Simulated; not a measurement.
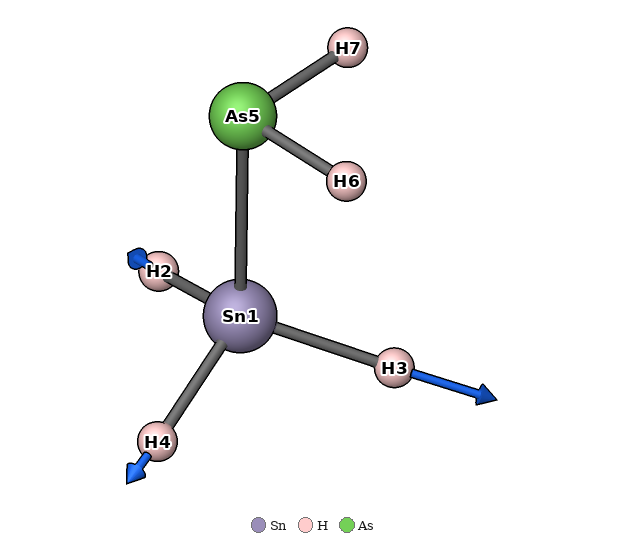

The arrows show one normal mode. Harmonic vibrations computed with RKS PBE0-D4/def2-TZVP, core potentials on Sn at a stationary point of the same level.

Describe the motion.

Answer. Mostly in-phase stretching of 3 Sn–H bonds.

At what wavenumber does it lie?

Answer. 1936 cm⁻¹; it is mode 11 of 15 counted from the lowest.

The PBE0-D4/def2-TZVP vibrational analysis behind this (7 atoms in its input) took 30 s on 8 threads of Arm Neoverse V2. The host was shared, so the time is rough. The program was a development build.
